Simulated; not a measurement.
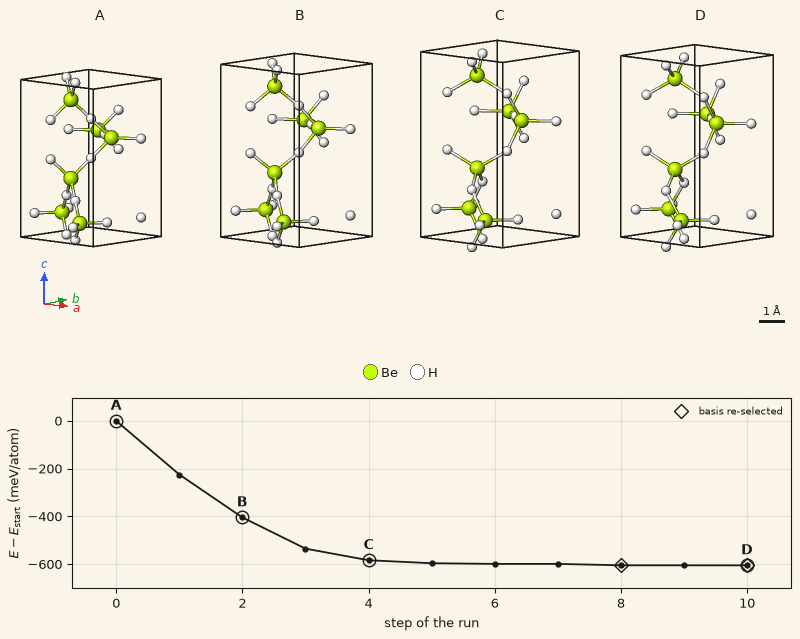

Frames of a relaxation of solid BeH$_{2}$ (a generated structure, set up in P4_2/m) (coarse preliminary run), marked on the history of the run. Style: ball-and-stick. Shown: the cell of the calculation (origin shifted), from a free direction.

Theory: DFT PBE, scalar-relativistic, plane waves, PAW. Settings: plane-wave cutoff 420 eV; k-point mesh 4 × 4 × 4; occupations gaussian; smearing width 0.1 eV; no spin polarisation; cell and atoms relaxed; force threshold 0.04 eV/Å; at most 70 steps.

Question: What happens along the run?

Answer: The energy falls by 605 meV per atom in 8 accepted moves (10 points after the start). Largest force component: 2 eV/Å at the start, 0.0025 eV/Å at the end. Pressure: 46.95 GPa at the start and 0.05 GPa at the end. At 2 points the geometry stayed and the basis and grid were re-selected for the new cell (energy shift of 5.9 meV per atom at most each time). The largest moves relative to the cell, 0.67 Å, are those of H atoms. By element the largest moves are H 0.67 Å, Be 0.17 Å. The drawn cell changes as follows: a = b 4.102 → 4.452 Å (+8.5 %), c 6.564 → 7.564 Å (+15.2 %); the volume changes by +35.7 %. Among the contacts that change: Be–H 1.185 → 1.436 Å, Be–H 1.165 → 1.383 Å, Be–H 1.257 → 1.442 Å. Among the angles between lasting bonds that change: Be–H–Be 180.0° → 127.1°, H–Be–H 92.4° → 119.6°, H–Be–H 89.2° → 112.5°. The space group stays P4_2/m (No. 84). From step 0 to 2: H atoms move most (0.16 Å), volume +27.5 %, energy −404 meV per atom. From step 2 to 4: H atoms move most (0.40 Å), volume +17.1 %, energy −179 meV per atom. From step 4 to 10: H atoms move most (0.16 Å), volume −9.1 %, energy −21.4 meV per atom.

| step | E − E(0), meV/atom | largest force component, eV/Å | pressure, GPa | volume, Å³/atom | note |
| --- | --- | --- | --- | --- | --- |
| 0 | 0.00 | 2.0014 | 46.95 | 6.137 |  |
| 1 | -224.59 | 1.1865 | 29.11 | 6.930 |  |
| 2 | -404.14 | 1.0429 | 15.21 | 7.827 |  |
| 3 | -534.80 | 0.6864 | 4.47 | 8.732 |  |
| 4 | -583.41 | 0.3701 | -2.28 | 9.166 |  |
| 5 | -595.87 | 0.5584 | 0.39 | 8.114 |  |
| 6 | -598.69 | 0.0496 | 0.31 | 8.149 |  |
| 7 | -598.69 | 0.0046 | 0.00 | 8.217 |  |
| 8 | -604.63 | 0.0072 | 0.44 | 8.217 | same geometry, new basis |
| 9 | -604.67 | 0.0026 | 0.05 | 8.328 |  |
| 10 | -604.79 | 0.0025 | 0.05 | 8.328 | same geometry, new basis |

The PBE cell relaxation behind this (18 atoms in its input) took 49 s on one thread of Arm Neoverse V1, with a peak memory of 0.38 GiB. Launch command: `dft run input.yaml --threads 1 --pin off --max-ram 2560MiB --backend cpu --events-out ev --progress --plain --runs-dir out`. The host was shared, and the program was a development build.
